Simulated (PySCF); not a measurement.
```xyz
14

C    -1.9048    0.4191    0.3547
C    -1.0582   -0.6284   -0.3623
N     0.3393   -0.4528   -0.0721
C     1.1884    0.4789   -0.5566
C     2.3763    0.2048    0.0956
Cl    3.8679    1.0021   -0.0550
N     2.1801   -0.8436    0.9151
N     0.9635   -1.2225    0.8051
H    -1.7365    0.3640    1.4273
H    -1.6525    1.4204    0.0135
H    -2.9572    0.2382    0.1560
H    -1.2055   -0.5668   -1.4440
H    -1.3233   -1.6295   -0.0167
H     0.9219    1.2155   -1.2827
```

Geometry: GFN2-xTB.

All numbers below come from PySCF, PBE0/pcSseg-1, SCF density, gas phase, non-relativistic.

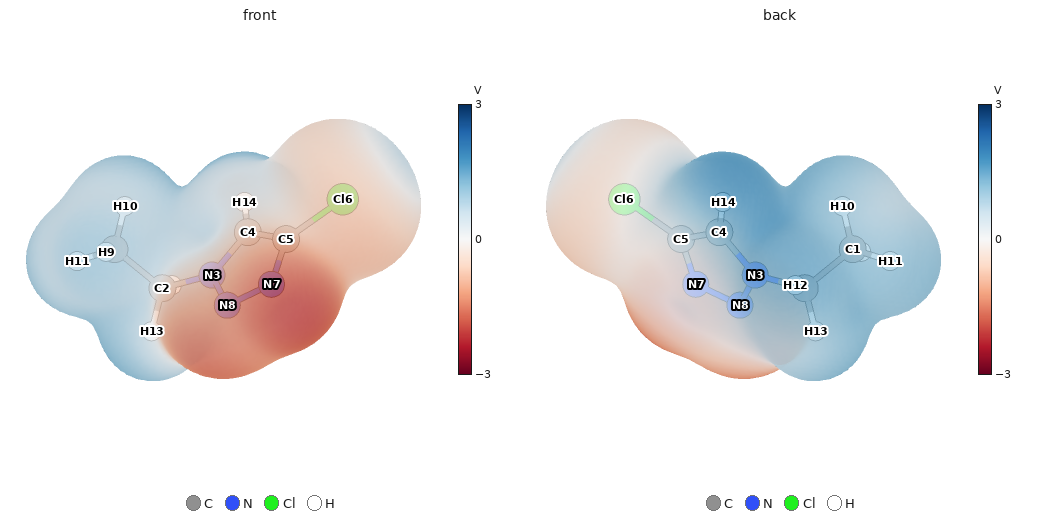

C4H6ClN3 (SMILES CCn1cc(Cl)nn1). The molecular electrostatic potential painted on the density surface at 0.002 e/bohr³, seen from the front and from behind; the colour scale runs from red (negative) to blue (positive).

Q: Describe the electrostatic potential map.

A: The most negative region (about −2.0 V, or −46 kcal/mol for a unit charge) lies over N7, the most positive (about +1.8 V, or +42 kcal/mol for a unit charge) over C2, C4 and H14. Cl6 shows a σ-hole: about +0.5 V, or +12 kcal/mol for a unit charge at the tip opposite its bond, against about −0.5 V, or −12 kcal/mol for a unit charge on its flanks. N7 is a likely acceptor of a hydrogen bond.

Q: What dipole moment does the calculation give?

A: Its dipole moment is 5.37 D.

Time and hardware: the PBE0/pcSseg-1 NMR shielding run behind this (14 atoms in its input) took 28 s on one thread of Arm Neoverse V1, with a peak memory of 0.77 GiB. The host was shared, so the time is rough.
